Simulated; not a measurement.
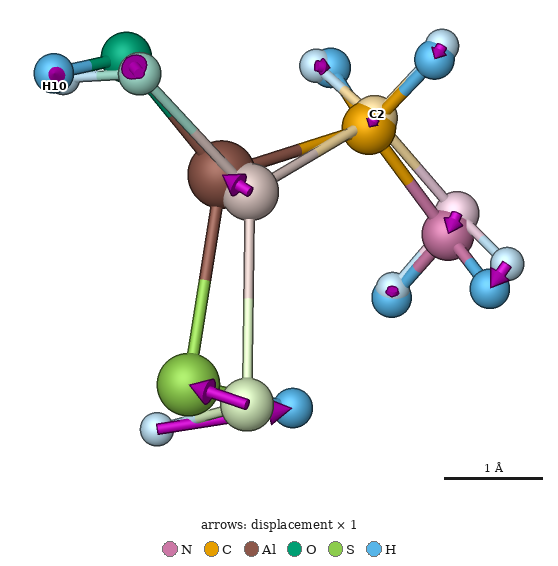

A relaxation of CH6AlNOS (coarse preliminary run). The starting structure is drawn faded, the final one solid; purple arrows show the displacements, at their true length. The two geometries are superimposed by the best rigid fit.

Style: ball-and-stick. Shown at a tilt.

The start comes from a force field.

Computed with RKS PBE-D4/def2-SVP.

The input:
```yaml
crystal:
  periodic: [false, false, false]
  atoms:
    - {symbol: N, position_ang: [-0.637400, -1.365100, 1.280100]}
    - {symbol: C, position_ang: [0.488600, -1.047400, 0.452400]}
    - {symbol: Al, position_ang: [0.404800, 0.793700, -0.372100]}
    - {symbol: O, position_ang: [1.883200, 1.369900, -1.439400]}
    - {symbol: S, position_ang: [-1.326300, 2.148300, 0.024100]}
    - {symbol: H, position_ang: [-1.537400, -1.205400, 0.667400]}
    - {symbol: H, position_ang: [-0.717900, -0.597800, 2.028500]}
    - {symbol: H, position_ang: [0.596900, -1.774500, -0.372100]}
    - {symbol: H, position_ang: [1.408100, -1.111100, 1.123400]}
    - {symbol: H, position_ang: [1.541500, 1.080000, -2.322700]}
    - {symbol: H, position_ang: [-2.038800, 1.652300, -1.049000]}
basis:
  gaussian: {orbitals: def2-SVP}
hamiltonian: {xc: pbe, dispersion: d4}
relax: {f_tol: 0.03, max_steps: 200}
```

Command:
```bash
dft run in.yaml --threads 4 --pin off --events-out ev --progress --plain --max-ram 10444MiB
```

Which element moves most?

Hydrogen: up to 1.42 Å, against 0.69 Å for sulfur.

What happened in the run?

The largest move after the best rigid fit is that of H11, 1.42 Å. Largest moves by element: H 1.42 Å, S 0.69 Å, O 0.42 Å, Al 0.37 Å, N 0.24 Å, C 0.12 Å. Near-neighbour distances that change, for instance: Al3–O4 1.912 → 1.719 Å, N1–H6 1.100 → 1.028 Å, N1–H7 1.075 → 1.028 Å, N1–C2 1.433 → 1.475 Å. Bond angles that change, for instance: Al3–O4–H10 98.2° → 125.7°, H8–C2–H9 108.9° → 103.5°, Al3–S5–H11 92.5° → 87.9°. Among other motions, groups turn about Al3–O4 by about 90°, Al3–S5 by about 90°. The energy falls by 96.5 kJ/mol in 15 geometry steps. Largest force component: 3 eV/Å at the start, 0.025 eV/Å at the end.

Run time: the run behind this (11 atoms in its input) took 25 s of wall time on 4 threads of Arm Neoverse V1. The host was shared with other jobs. The program was a development build.
